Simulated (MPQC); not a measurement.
# SnF2 (SMILES [F][Sn][F]) at USVWN-RPA/3-21G

What is the vertical ionisation energy of SnF2 at USVWN-RPA/3-21G? 

Program for the calculation: MPQC 2.3.1.

3 further runs of the same task are left out: 2 that didn't finish, 1 set aside as unsound or not needed.

**1. Starting point**

The species is SnF2 (3 atoms), meant as a singlet with charge 0. SMILES: `[F][Sn][F]`. The shape comes from GFN2-xTB, which is rough for such elements, and wasn't checked as a minimum.

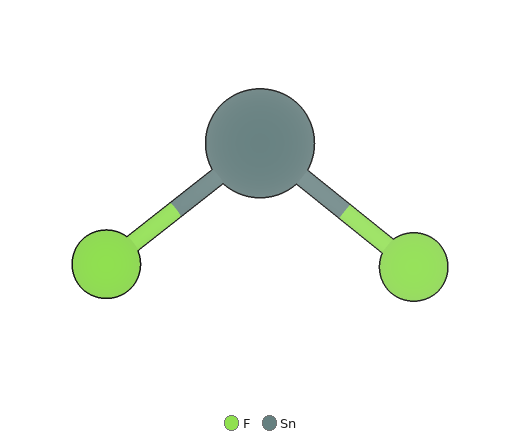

Viewed from a chosen angle; fluorine green, tin teal.

**2. The energy at USVWN-RPA/3-21G**

Input file run.in:

```
% F2Sn
molecule<Molecule>: (
  symmetry = c1
  unit = bohr
  { atoms geometry } = {
    F  [ -2.72672362   0.76911853  -1.42564718 ]
    Sn [ 0.62755915   1.42290708   0.50436790 ]
    F  [ 2.09918337  -2.19202561   0.92129818 ]
  }
)
basis<GaussianBasisSet>: (
  name = "3-21G"
  molecule = $:molecule
  basisdir = "."
  puream = yes
)
mpqc: (
  checkpoint = no
  savestate = no
  restart = no
  do_energy = yes
  do_gradient = no
  optimize = no
  mole<UKS>: (
    molecule = $:molecule
    basis = $:basis
    total_charge = 0
    multiplicity = 1
    memory = 1000000000
    print_evals = yes
    maxiter = 100
    functional<StdDenFunctional>: ( name = "SVWN1RPA" )
    integrator<RadialAngularIntegrator>: ( grid = coarse )
  )
)
```

The basis set 3-21G is read from a file made from the Basis Set Exchange's data (not shown).

Launch:

```console
$ mpqc run.in > run.out
```

The program printed (excerpt; [...] marks lines left out):

```text
MPQC: Massively Parallel Quantum Chemistry
[...]
  USCF::init: total charge = 0
[...]
  WARNING: BeckeIntegrationWeight usually uses the atomic maximum
           probability radius, however this is not available for
[...]
  Integrated electron density error = -0.017356965577
  iter     1 energy = -6180.9637063362 delta = 3.56960e-01
[...]
  Integrated electron density error = 0.001991720850
  iter    16 energy = -6192.1806637792 delta = 1.46206e-05
  Integrated electron density error = 0.001991760547
  iter    17 energy = -6192.1806638224 delta = 4.44774e-06
  Integrated electron density error = 0.001991775072
  iter    18 energy = -6192.1806640648 delta = 3.45517e-06
  Integrated electron density error = 0.001991778094
  iter    19 energy = -6192.1806640877 delta = 1.06529e-06
[...]
  <S^2>      = -0.000000
  total scf energy = -6192.1806640877
Value of the MolecularEnergy: -6192.1806640877
[...]
        symmetry = c1
[...]
        nbasis = 49
[...]
      nalpha = 34
      nbeta = 34
[...]
```

Run time: 2.4 s. Hardware: 1 thread of Arm Neoverse V2, shared host.

**3. The doublet cation at the same level**

Input file mol.in:

```
% emacs should use -*- KeyVal -*- mode
molecule<Molecule>: (
  symmetry = c1
  unit = bohr
  { atoms geometry } = {
    F  [ -2.72672362 0.76911853 -1.42564718 ]
    Sn [ 0.62755915 1.42290708 0.50436790 ]
    F  [ 2.09918337 -2.19202561 0.92129818 ]
  }
)
basis<GaussianBasisSet>: (
  name = "3-21G"
  molecule = $:molecule
  basisdir = "."
  puream = yes
)
mpqc: (
  checkpoint = no
  savestate = no
  restart = no
  do_energy = yes
  do_gradient = no
  optimize = no
  mole<UKS>: (
    molecule = $:molecule
    basis = $:basis
    total_charge = 1
    multiplicity = 2
    memory = 1000000000
    print_evals = yes
    maxiter = 100
    functional<StdDenFunctional>: ( name = "SVWN1RPA" )
    integrator<RadialAngularIntegrator>: ( grid = coarse )
  )
)
```

The basis set 3-21G is read from a file made from the Basis Set Exchange's data (not shown).

Launch:

```console
$ mpqc -o mol.out mol.in
```

The program printed (excerpt; [...] marks lines left out):

```text
MPQC: Massively Parallel Quantum Chemistry
[...]
  USCF::init: total charge = 1
[...]
  WARNING: BeckeIntegrationWeight usually uses the atomic maximum
           probability radius, however this is not available for
[...]
  Integrated electron density error = -0.017579939055
  iter     1 energy = -6176.4716472114 delta = 3.42093e-01
[...]
  Integrated electron density error = 0.001758767323
  iter    58 energy = -6191.7889306641 delta = 1.44931e-06
  Integrated electron density error = 0.001758744894
  iter    59 energy = -6191.7889307134 delta = 1.32930e-06
  Integrated electron density error = 0.001758731500
  iter    60 energy = -6191.7889306958 delta = 1.13328e-06
  Integrated electron density error = 0.001758719184
  iter    61 energy = -6191.7889305281 delta = 1.02647e-06
[...]
  <S^2>      = 0.751952
  total scf energy = -6191.7889305281
Value of the MolecularEnergy: -6191.7889305281
[...]
        symmetry = c1
[...]
        nbasis = 49
[...]
      nalpha = 34
      nbeta = 33
[...]
```

Run time: 7.5 s. Hardware: 1 thread of Arm Neoverse V2, shared host; peak memory 0.13 GiB.

**4. What came out**

Level: USVWN-RPA/3-21G.

| quantity | value |
| --- | --- |
| singlet SnF2: total energy | -6192.18066 Eh |
| doublet cation: total energy | -6191.78893 Eh |
| doublet cation: ⟨S²⟩ | 0.752 |
| vertical ionisation energy (to the doublet cation) | 10.660 eV |

What this shows: The vertical ionisation energy comes to 10.66 eV (246 kcal/mol). Relativity is left out (singlet SnF2) although the molecule holds a heavy atom. Relativity is left out (doublet cation) although the molecule holds a heavy atom.
